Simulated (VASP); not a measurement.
# How uniaxial stress along [111] changes CdS (F-43m), part 2 of 2

Strain engineering needs slopes: what does uniaxial stress along [111] do to the lattice and the band edges of CdS?

VASP 6.6.1, plane waves and PAW; the level of theory is named at each step.

So far. Step 5 (Band edges, r2SCAN with spin-orbit coupling): The run ends at a pressure of 3.49 GPa, with forces up to 0.018 eV/Å.

### 6. The whole series

Runs beyond LDA use the data sets made with LDA; this shifts their levels slightly, and their total energies have another zero (at TB-mBJ, which has no energy functional, they mean nothing).

The other members went through these steps as far as the tables show, with the same cutoff and, step by step, the same mesh; 41 runs are not shown. The session took 4.5 core hours (wall time by ranks) on a shared machine.

```csv
strain along the axis (%),strain across the axis (%),"stress along the axis, tension positive (GPa)",energy above the unstrained row (meV/atom),"gap on the mesh, LDA (eV)"
-2.000,0.656,-1.404,2.328,0.909
-1.500,0.491,-1.064,1.354,0.923
-1.000,0.326,-0.716,0.637,0.937
-0.500,0.166,-0.361,0.191,0.951
0,0.000,-0.007,0.000,0.965
0.500,-0.158,0.360,0.083,0.952
1.000,-0.320,0.733,0.455,0.937
1.500,-0.477,1.114,1.092,0.922
2.000,-0.633,1.499,1.998,0.905
```

Slopes at zero strain, from cubics through all rows: strain ratio -0.323, stress over strain 72 GPa.

Band edges at TB-mBJ with spin-orbit coupling, counted from the valence-band top at Γ, spin-orbit pairs averaged, with one row partly withheld:

```
strain along the axis (%)  gap (eV)  conduction band at Γ (eV)  Δ or X valley along z (eV)  Δ or X valley along x (eV)  L valley along [111] (eV)  L valley along [-111] (eV)  second valence level below the top (eV)  third valence level below the top (eV)
                   -2.000     2.633                      2.633                       4.604                       4.604                      4.171                       4.377                                    0.085                                   0.100
                   -1.500     2.647                      2.648                       4.634                       4.634                      4.221                       4.376                                    0.064                                   0.080
                   -1.000     2.662                      2.662                       4.661                       4.661                          ?                       4.375                                    0.043                                   0.060
                   -0.500     2.674                      2.675                       4.684                       4.684                      4.323                       4.375                                    0.020                                   0.040
                        0     2.684                      2.685                       4.703                       4.703                      4.373                       4.373                                    0.000                                   0.025
                    0.500     2.672                      2.673                       4.697                       4.697                      4.401                       4.349                                    0.011                                   0.040
                    1.000     2.659                      2.659                       4.687                       4.687                      4.428                       4.325                                    0.016                                   0.063
                    1.500     2.644                      2.644                       4.675                       4.675                      4.455                       4.301                                    0.018                                   0.088
                    2.000     2.626                      2.627                       4.657                       4.657                      4.482                       4.276                                    0.019                                   0.115
```

Conduction masses, in electron masses:

| strain along the axis (%) | conduction mass at Γ, along the axis | conduction mass at Γ, across it |
| --- | --- | --- |
| -2.000 | 0.258 | 0.239 |
| -1.500 | 0.256 | 0.239 |
| -1.000 | 0.253 | 0.241 |
| -0.500 | 0.248 | 0.244 |
| 0 | 0.245 | 0.244 |
| 0.500 | 0.239 | 0.243 |
| 1.000 | 0.238 | 0.248 |
| 1.500 | 0.233 | 0.251 |
| 2.000 | 0.230 | 0.253 |

Band edges at r2SCAN with spin-orbit coupling, counted from the valence-band top at Γ, spin-orbit pairs averaged:

```csv
strain along the axis (%),gap (eV),conduction band at Γ (eV),Δ or X valley along z (eV),Δ or X valley along x (eV),L valley along [111] (eV),L valley along [-111] (eV),second valence level below the top (eV),third valence level below the top (eV)
-2.000,1.609,1.610,3.676,3.676,3.287,3.524,0.090,0.114
-1.500,1.623,1.624,3.705,3.705,3.343,3.521,0.068,0.092
-1.000,1.637,1.637,3.730,3.730,3.399,3.518,0.044,0.071
-0.500,1.649,1.649,3.753,3.753,3.455,3.515,0.021,0.051
0,1.657,1.657,3.769,3.769,3.510,3.510,0.000,0.036
0.500,1.643,1.643,3.762,3.762,3.542,3.483,0.014,0.050
1.000,1.628,1.628,3.750,3.750,3.575,3.456,0.020,0.073
1.500,1.611,1.611,3.736,3.736,3.606,3.429,0.023,0.100
2.000,1.593,1.593,3.719,3.719,3.637,3.402,0.025,0.129
```

Conduction masses, in electron masses:

| strain along the axis (%) | conduction mass at Γ, along the axis | conduction mass at Γ, across it |
| --- | --- | --- |
| -2.000 | 0.166 | 0.153 |
| -1.500 | 0.164 | 0.155 |
| -1.000 | 0.162 | 0.156 |
| -0.500 | 0.159 | 0.156 |
| 0 | 0.156 | 0.157 |
| 0.500 | 0.155 | 0.158 |
| 1.000 | 0.153 | 0.159 |
| 1.500 | 0.150 | 0.160 |
| 2.000 | 0.147 | 0.160 |

### 7. Fit and prediction

The quantity to fit is the splitting of the L valleys ([111] less [-111]) at TB-mBJ with spin-orbit coupling: -0.206, -0.155, -0.052, 0.000, 0.051, 0.103, 0.154, 0.205 eV in the rows shown.

Fitting a parabola to the 8 known rows (d: strain along the axis less the strain across it, in %) gives E = 5.54e-5 d² + 0.07783 d + 6.31e-5 in eV; the residuals are 7.4e-5 eV r.m.s.

For the withheld row, d = -1.326, the fit gives -0.1031 eV.

### 8. Prediction against calculation

The calculation gives -0.1032 eV, so the prediction is 0.0001 eV too high.

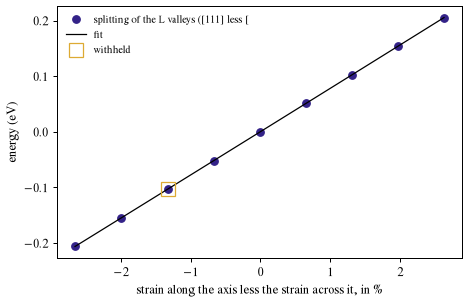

The rows, the fit and the withheld row.

The splitting is Ξu times 8/9 of d, with d as a fraction, so the linear term gives Ξu = 8.8 eV.

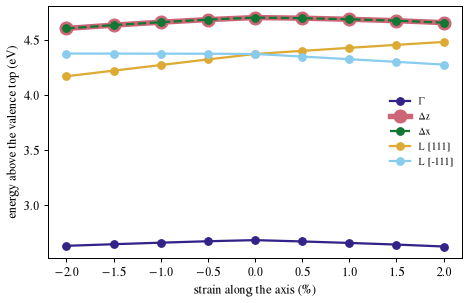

Conduction valleys at TB-mBJ with spin-orbit coupling.

### 9. What came out

```yaml
poisson_ratio: 0.323
young_s_modulus_along_the_axis: 72 GPa
gap_of_the_unstrained_cell_tb_mbj_with_spin_orbit_coupling: 2.68 eV
gap_of_the_unstrained_cell_r2scan_with_spin_orbit_coupling: 1.66 eV
shear_deformation_potential_u_of_the_l_valleys: 8.8 eV
error_of_the_predicted_row: 0.1 meV
```

**Reading.** As a check, the curvature of the energy gives 73 GPa for the same modulus (energy per volume = E/2 × strain²), 1 % from the slope of the stress. At TB-mBJ with spin-orbit coupling the lowest conduction valley is Γ throughout, and the gap runs between 2.63 and 2.68 eV. At r2SCAN with spin-orbit coupling the lowest conduction valley is Γ throughout, and the gap runs between 1.59 and 1.66 eV. Hole masses are left out throughout, since the top bands are degenerate or cross in many series; of conduction masses, those of the Γ, L and (for Si and Ge under (001) strain) Δ valleys are kept where they change by under an eighth between rows. TB-mBJ is a potential fitted for gaps; it has no energy functional, so its total energies and forces mean nothing, and its bands tend to come out too narrow. r2SCAN opens gaps somewhat over GGA but leaves them below measured values as a rule. Δ or X levels are the lowest on their line, refined by a parabola unless they lie at X; the gap is read from all points sampled and can differ from the lowest valley by some meV, or by tens of meV where strain moves the valence top off Γ. Temperature, zero-point motion and excitons are left out.

Measured cost of this study's runs, whether or not they are used above (VASP, CdS, 2 atoms, cutoff 450 eV), on shared hosts:

| run | level | k-mesh | hardware | runs | wall time |
| --- | --- | --- | --- | --- | --- |
| cell relaxation | LDA | 9×9×9 | 12 MPI ranks of Intel Xeon Platinum 8488C (Sapphire Rapids) | 2 | 7.8 to 10 s each |
| relaxation of atoms | LDA | 9×9×9 | 3 MPI ranks of Intel Xeon Platinum 8488C (Sapphire Rapids) | 25 | 9 to 40 s each |
| SCF and bands | TB-mBJ, spin-orbit | 7×7×7 | 3 MPI ranks of Intel Xeon Platinum 8488C (Sapphire Rapids) | 9 | 2 to 5.6 min each |
| SCF and bands | r2SCAN, spin-orbit | 7×7×7 | 3 MPI ranks of Intel Xeon Platinum 8488C (Sapphire Rapids) | 9 | 2.4 to 5.9 min each |

[Lines on the potential files, build, host, timing and source positions are cut from VASP's logs without a mark.]

[Logs are printed without paths, hosts, clocks, repeated set-up lines and the standing remarks that a program may print on its own settings, such as how far it seeks lower states.]

[Hosts, paths, dates, database ids (printed as entryN), source tags and the programs' standing remarks are cut or masked in the printed files.]

[In band tables of VASP the shares of atoms and orbitals are scaled to a sum of 1 inside the atoms' spheres.]
